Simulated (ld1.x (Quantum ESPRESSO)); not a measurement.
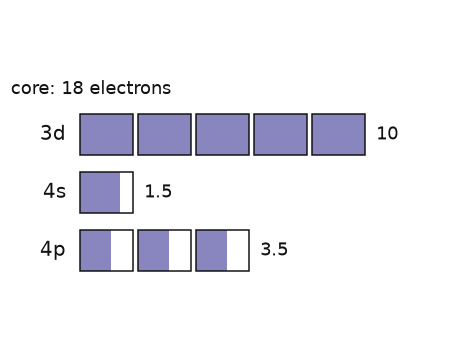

The valence shells of the reference configuration: a box for each of the 2l + 1 orbitals, shaded by the share of the shell that is filled, with the electron count at the right.

# Run report: As, pseudopotential generation (part 1 of 2)

System: arsenic (As, Z = 33), core [Ar], reference valence 3d10 4s1.5 4p3.5, valence charge 15.
Method: TM potential, LDA (PZ), scalar-relativistic, made with ld1.x (Quantum ESPRESSO) 7.5.

## The input
```
 &input
   title='As', zed=33., rel=1, dft='PZ', iswitch=3,
   config='[Ar] 3d10 4s1.5 4p3.5',
   nld=3, rlderiv=1.80, eminld=-5.0, emaxld=5.0, deld=0.02
 /
 &inputp
   pseudotype=2, tm=.true., lloc=2,
   nlcc=.false.,
   file_pseudopw='As.UPF', file_wfcaegen='ae.wfc', file_wfcncgen='nc.wfc', file_beta='beta', file_chi='chi'
 /
3
4S  1  0   1.50   0.00  1.50  1.50  0.0
4P  2  1   3.50   0.00  1.65  1.65  0.0
3D  3  2  10.00   0.00  1.30  1.30  0.0
 &test
   configts(1)='3d10 4s1.5 4p3.5'
 /
```

## Input of the test run
```
 &input
   title='As', zed=33., rel=1, dft='PZ', iswitch=2,
   config='[Ar] 3d10 4s1.5 4p3.5'
 /
 &test
   file_pseudo='As.UPF', nconf=10,
   configts(1)='3d10 4s1.5 4p3.5',
   configts(2)='3d10 4s2 4p3',
   configts(3)='3d10 4s2 4p2',
   configts(4)='3d10 4s2 4p1',
   configts(5)='3d9 4s2 4p3',
   configts(6)='3d10 4s1 4p4',
   configts(7)='3d10 4s2 4p2.5',
   configts(8)='3d10 4s2 4p3.3',
   configts(9)='3d10 4s1.5 4p3.5', lsdts(9)=1,
   configts(10)='3d10 4s2 4p3', lsdts(10)=1
 /
```

Hardware: 1 CPU thread, shared host.

Command:
```bash
ld1.x < As.in > As.out
```

## Log
```
     Program LD1 v.7.5
     --------------------------- All-electron run ----------------------------

     As
     scalar relativistic calculation

     atomic number is 33.00
     dft =PZ   lsd =0 sic =0 latt =0  beta=0.20 tr2=1.0E-14
     Exchange-correlation= PZ
                           (   1   1   0   0   0   0   0)
     mesh =1209 r(mesh) =  99.83237 a.u. xmin = -7.00 dx = 0.01250
     1 Ry =  13.60569312 eV, c = 137.03599908

     n l     nl                  e(Ry)          e(Ha)          e(eV)
     1 0     1S 1( 2.00)      -859.9089      -429.9545    -11699.6567
     2 0     2S 1( 2.00)      -109.1588       -54.5794     -1485.1806
     2 1     2P 1( 6.00)       -95.8287       -47.9143     -1303.8155
     3 0     3S 1( 2.00)       -13.9904        -6.9952      -190.3491
     3 1     3P 1( 6.00)        -9.8680        -4.9340      -134.2608
     3 2     3D 1(10.00)        -3.0665        -1.5332       -41.7217
     4 0     4S 1( 1.50)        -1.1139        -0.5569       -15.1550
     4 1     4P 1( 3.50)        -0.4168        -0.2084        -5.6707

     final scf error:  9.1E-15 reached in  36 iterations

     Etot =   -4515.155284 Ry,   -2257.577642 Ha,  -61431.817203 eV

     Ekin =    4600.417264 Ry,    2300.208632 Ha,   62591.865530 eV
     Encl =  -10887.953996 Ry,   -5443.976998 Ha, -148138.160800 eV
     Eh   =    1933.325874 Ry,     966.662937 Ha,   26304.238543 eV
     Exc  =    -160.944426 Ry,     -80.472213 Ha,   -2189.760476 eV

     normalization and overlap integrals

     s(1S/1S) =  1.000000  <r> =   0.0456  <r2> =    0.0028  r(max) =   0.0299
     s(2S/2S) =  1.000000  <r> =   0.2031  <r2> =    0.0486  r(max) =   0.1701
     s(2P/2P) =  1.000000  <r> =   0.1774  <r2> =    0.0385  r(max) =   0.1358
     s(3S/3S) =  1.000000  <r> =   0.5995  <r2> =    0.4144  r(max) =   0.5239
     s(3P/3P) =  1.000000  <r> =   0.6179  <r2> =    0.4490  r(max) =   0.5239
     s(3D/3D) =  1.000000  <r> =   0.6781  <r2> =    0.5819  r(max) =   0.4740
     s(4S/4S) =  1.000000  <r> =   1.9189  <r2> =    4.2461  r(max) =   1.5936
     s(4P/4P) =  1.000000  <r> =   2.5078  <r2> =    7.4568  r(max) =   1.9464

     ------------------------ End of All-electron run ------------------------

     --------------------- Generating NC pseudopotential ---------------------

      Generating local pot.: lloc=2, matching radius rcloc =   1.3000

      Wfc   4S  rcut= 1.497  Using Troullier-Martins method

      Wfc   4P  rcut= 1.654  Using Troullier-Martins method

     ------------------- End of pseudopotential generation -------------------

     --------------------------- All-electron run ----------------------------

     As
     scalar relativistic calculation

     atomic number is 33.00
     dft =PZ   lsd =0 sic =0 latt =0  beta=0.20 tr2=1.0E-14
     Exchange-correlation= PZ
                           (   1   1   0   0   0   0   0)
     mesh =1209 r(mesh) =  99.83237 a.u. xmin = -7.00 dx = 0.01250
     1 Ry =  13.60569312 eV, c = 137.03599908

     n l     nl                  e(Ry)          e(Ha)          e(eV)
     1 0     1S 1( 2.00)      -859.9089      -429.9545    -11699.6567
     2 0     2S 1( 2.00)      -109.1588       -54.5794     -1485.1806
     2 1     2P 1( 6.00)       -95.8287       -47.9143     -1303.8155
     3 0     3S 1( 2.00)       -13.9904        -6.9952      -190.3491
     3 1     3P 1( 6.00)        -9.8680        -4.9340      -134.2608
     3 2     3D 1(10.00)        -3.0665        -1.5332       -41.7217
     4 0     4S 1( 1.50)        -1.1139        -0.5569       -15.1550
     4 1     4P 1( 3.50)        -0.4168        -0.2084        -5.6707

     final scf error:  9.1E-15 reached in  36 iterations

     Etot =   -4515.155284 Ry,   -2257.577642 Ha,  -61431.817203 eV

     Ekin =    4600.417264 Ry,    2300.208632 Ha,   62591.865530 eV
     Encl =  -10887.953996 Ry,   -5443.976998 Ha, -148138.160800 eV
     Eh   =    1933.325874 Ry,     966.662937 Ha,   26304.238543 eV
     Exc  =    -160.944426 Ry,     -80.472213 Ha,   -2189.760476 eV

     normalization and overlap integrals

     s(1S/1S) =  1.000000  <r> =   0.0456  <r2> =    0.0028  r(max) =   0.0299
     s(2S/2S) =  1.000000  <r> =   0.2031  <r2> =    0.0486  r(max) =   0.1701
     s(2P/2P) =  1.000000  <r> =   0.1774  <r2> =    0.0385  r(max) =   0.1358
     s(3S/3S) =  1.000000  <r> =   0.5995  <r2> =    0.4144  r(max) =   0.5239
     s(3P/3P) =  1.000000  <r> =   0.6179  <r2> =    0.4490  r(max) =   0.5239
     s(3D/3D) =  1.000000  <r> =   0.6781  <r2> =    0.5819  r(max) =   0.4740
     s(4S/4S) =  1.000000  <r> =   1.9189  <r2> =    4.2461  r(max) =   1.5936
     s(4P/4P) =  1.000000  <r> =   2.5078  <r2> =    7.4568  r(max) =   1.9464

     ------------------------ End of All-electron run ------------------------

     Computing logarithmic derivative in   1.79456
     Computing logarithmic derivative in   1.79456
     Computing the partial wave expansion
     R is outside the sphere for l=    0 j= 0.00
     R is outside the sphere for l=    1 j= 0.00
       no projector for channel:   2

     ---------------------- Testing the pseudopotential ----------------------

     As
     scalar relativistic calculation

     atomic number is 33.00   valence charge is 15.00
     dft =PZ   lsd =0 sic =0 latt =0  beta=0.20 tr2=1.0E-14
     mesh =1209 r(mesh) =  99.83237 xmin = -7.00 dx = 0.01250

     n l     nl             e AE (Ry)        e PS (Ry)    De AE-PS (Ry)
     3 2     3D   1(10.00)       -3.06649       -3.06649        0.00001
     1 0     4S   1( 1.50)       -1.11387       -1.11388        0.00001
     2 1     4P   1( 3.50)       -0.41679       -0.41679       -0.00000

     eps = 7.1E-15  iter = 25

     Etot =   -4515.155284 Ry,   -2257.577642 Ha,  -61431.817203 eV
     Etotps =  -211.628103 Ry,    -105.814052 Ha,   -2879.347030 eV

     Ekin =     240.611880 Ry,     120.305940 Ha,    3273.691403 eV
     Encl =    -616.836470 Ry,    -308.418235 Ha,   -8392.487724 eV
     Ehrt =     185.367609 Ry,      92.683804 Ha,    2522.054799 eV
     Ecxc =     -23.875626 Ry,     -11.937813 Ha,    -324.844436 eV
     Epseu=       3.104504 Ry,       1.552252 Ha,      42.238927 eV

     ---------------------- End of pseudopotential test ----------------------
```

## Output of the test run (extracts)
```
     ---------------------- Testing the pseudopotential ----------------------

     As
     scalar relativistic calculation

     atomic number is 33.00   valence charge is 15.00
     dft =PZ   lsd =0 sic =0 latt =0  beta=0.20 tr2=1.0E-14
     mesh =1209 r(mesh) =  99.83237 xmin = -7.00 dx = 0.01250

     n l     nl             e AE (Ry)        e PS (Ry)    De AE-PS (Ry)
     3 2     3D   1(10.00)       -3.06649       -3.06649        0.00001
     1 0     4S   1( 1.50)       -1.11387       -1.11388        0.00001
     2 1     4P   1( 3.50)       -0.41679       -0.41679       -0.00000

     eps = 7.1E-15  iter = 25

     Etot =   -4515.155287 Ry,   -2257.577643 Ha,  -61431.817232 eV
     Etotps =  -211.628103 Ry,    -105.814052 Ha,   -2879.347030 eV

     Ekin =     240.611880 Ry,     120.305940 Ha,    3273.691403 eV
     Encl =    -616.836470 Ry,    -308.418235 Ha,   -8392.487724 eV
     Ehrt =     185.367609 Ry,      92.683804 Ha,    2522.054799 eV
     Ecxc =     -23.875626 Ry,     -11.937813 Ha,    -324.844436 eV
     Epseu=       3.104504 Ry,       1.552252 Ha,      42.238927 eV

     ---------------------- End of pseudopotential test ----------------------

     ---------------------- Testing the pseudopotential ----------------------

     As
     scalar relativistic calculation

     atomic number is 33.00   valence charge is 15.00
     dft =PZ   lsd =0 sic =0 latt =0  beta=0.20 tr2=1.0E-14
     mesh =1209 r(mesh) =  99.83237 xmin = -7.00 dx = 0.01250

     n l     nl             e AE (Ry)        e PS (Ry)    De AE-PS (Ry)
     3 2     3D   1(10.00)       -3.00561       -3.00462       -0.00099
     1 0     4S   1( 2.00)       -1.08063       -1.08073        0.00010
     2 1     4P   1( 3.00)       -0.39303       -0.39309        0.00006

     eps = 4.4E-15  iter = 25

     Etot =   -4515.501452 Ry,   -2257.750726 Ha,  -61436.527055 eV
     Etotps =  -211.974305 Ry,    -105.987152 Ha,   -2884.057342 eV
     dEtot_ae =      -0.346166 Ry
     dEtot_ps =      -0.346202 Ry,   Delta E=       0.000036 Ry

     Ekin =     240.189955 Ry,     120.094978 Ha,    3267.950823 eV
     Encl =    -617.702226 Ry,    -308.851113 Ha,   -8404.266929 eV
     Ehrt =     186.138727 Ry,      93.069364 Ha,    2532.546404 eV
     Ecxc =     -23.930855 Ry,     -11.965427 Ha,    -325.595864 eV
     Epseu=       3.330093 Ry,       1.665047 Ha,      45.308224 eV

     ---------------------- End of pseudopotential test ----------------------

     ---------------------- Testing the pseudopotential ----------------------

     As
     scalar relativistic calculation

     atomic number is 33.00   valence charge is 15.00
     dft =PZ   lsd =0 sic =0 latt =0  beta=0.20 tr2=1.0E-14
     mesh =1209 r(mesh) =  99.83237 xmin = -7.00 dx = 0.01250

     n l     nl             e AE (Ry)        e PS (Ry)    De AE-PS (Ry)
     3 2     3D   1(10.00)       -3.72460       -3.71979       -0.00481
     1 0     4S   1( 2.00)       -1.73510       -1.73486       -0.00025
     2 1     4P   1( 2.00)       -0.99552       -0.99541       -0.00010

     eps = 6.1E-15  iter = 23

     Etot =   -4514.816057 Ry,   -2257.408029 Ha,  -61427.201784 eV
     Etotps =  -211.288794 Ry,    -105.644397 Ha,   -2874.730486 eV
     dEtot_ae =       0.339229 Ry
     dEtot_ps =       0.339310 Ry,   Delta E=      -0.000081 Ry

     Ekin =     239.914219 Ry,     119.957110 Ha,    3264.199241 eV
     Encl =    -607.072368 Ry,    -303.536184 Ha,   -8259.640336 eV
     Ehrt =     176.024810 Ry,      88.012405 Ha,    2394.939549 eV
     Ecxc =     -23.414074 Ry,     -11.707037 Ha,    -318.564707 eV
     Epseu=       3.258619 Ry,       1.629309 Ha,      44.335767 eV

     ---------------------- End of pseudopotential test ----------------------

     ---------------------- Testing the pseudopotential ----------------------

     As
     scalar relativistic calculation

     atomic number is 33.00   valence charge is 15.00
     dft =PZ   lsd =0 sic =0 latt =0  beta=0.20 tr2=1.0E-14
     mesh =1209 r(mesh) =  99.83237 xmin = -7.00 dx = 0.01250

     n l     nl             e AE (Ry)        e PS (Ry)    De AE-PS (Ry)
     3 2     3D   1(10.00)       -4.57524       -4.56293       -0.01231  !
     1 0     4S   1( 2.00)       -2.48256       -2.48140       -0.00116
     2 1     4P   1( 1.00)       -1.68735       -1.68662       -0.00073

     eps = 8.0E-15  iter = 22

     Etot =   -4513.481142 Ry,   -2256.740571 Ha,  -61409.039328 eV
     Etotps =  -209.954049 Ry,    -104.977024 Ha,   -2856.570357 eV
     dEtot_ae =       1.674145 Ry
     dEtot_ps =       1.674055 Ry,   Delta E=       0.000090 Ry

     Ekin =     239.528014 Ry,     119.764007 Ha,    3258.944659 eV
     Encl =    -594.627625 Ry,    -297.313812 Ha,   -8090.320983 eV
     Ehrt =     164.888004 Ry,      82.444002 Ha,    2243.415584 eV
     Ecxc =     -22.817246 Ry,     -11.408623 Ha,    -310.444453 eV
     Epseu=       3.074804 Ry,       1.537402 Ha,      41.834835 eV

     ---------------------- End of pseudopotential test ----------------------

     ---------------------- Testing the pseudopotential ----------------------

     As
     scalar relativistic calculation

     atomic number is 33.00   valence charge is 15.00
     dft =PZ   lsd =0 sic =0 latt =0  beta=0.20 tr2=1.0E-14
     mesh =1209 r(mesh) =  99.83237 xmin = -7.00 dx = 0.01250

     n l     nl             e AE (Ry)        e PS (Ry)    De AE-PS (Ry)
     3 2     3D   1( 9.00)       -4.55063       -7.48277        2.93214  !
     1 0     4S   1( 2.00)       -1.93774       -4.45171        2.51397  !
     2 1     4P   1( 3.00)       -1.13116       -1.12489       -0.00628  !

     eps = 8.9E-15  iter = 31

     Etot =   -4511.746206 Ry,   -2255.873103 Ha,  -61385.434322 eV
     Etotps =  -204.786002 Ry,    -102.393001 Ha,   -2786.255494 eV
     dEtot_ae =       3.409081 Ry
     dEtot_ps =       6.842102 Ry,   Delta E=      -3.433021 Ry

     Ekin =     221.203216 Ry,     110.601608 Ha,    3009.623078 eV
     Encl =    -541.121942 Ry,    -270.560971 Ha,   -7362.339079 eV
     Ehrt =     131.544072 Ry,      65.772036 Ha,    1789.748279 eV
     Ecxc =     -20.173120 Ry,     -10.086560 Ha,    -274.469281 eV
     Epseu=       3.761772 Ry,       1.880886 Ha,      51.181509 eV

     ---------------------- End of pseudopotential test ----------------------

     ---------------------- Testing the pseudopotential ----------------------

     As
     scalar relativistic calculation

     atomic number is 33.00   valence charge is 15.00
     dft =PZ   lsd =0 sic =0 latt =0  beta=0.20 tr2=1.0E-14
     mesh =1209 r(mesh) =  99.83237 xmin = -7.00 dx = 0.01250

     n l     nl             e AE (Ry)        e PS (Ry)    De AE-PS (Ry)
     3 2     3D   1(10.00)       -3.12544       -3.12671        0.00127
     1 0     4S   1( 1.00)       -1.14564       -1.14558       -0.00006
     2 1     4P   1( 4.00)       -0.43953       -0.43947       -0.00006

     eps = 6.0E-15  iter = 25

     Etot =   -4514.804494 Ry,   -2257.402247 Ha,  -61427.044451 eV
     Etotps =  -211.277289 Ry,    -105.638644 Ha,   -2874.573958 eV
     dEtot_ae =       0.350793 Ry
     dEtot_ps =       0.350814 Ry,   Delta E=      -0.000021 Ry

     Ekin =     241.045936 Ry,     120.522968 Ha,    3279.597032 eV
     Encl =    -615.992225 Ry,    -307.996113 Ha,   -8381.001183 eV
     Ehrt =     184.624119 Ry,      92.312060 Ha,    2511.939112 eV
     Ecxc =     -23.823102 Ry,     -11.911551 Ha,    -324.129809 eV
     Epseu=       2.867982 Ry,       1.433991 Ha,      39.020889 eV

     ---------------------- End of pseudopotential test ----------------------
```

(Continued in part 2.) Outcome of the run: generated, with a ghost state.

The run behind this took 2 s of wall time on one thread (processor not recorded).
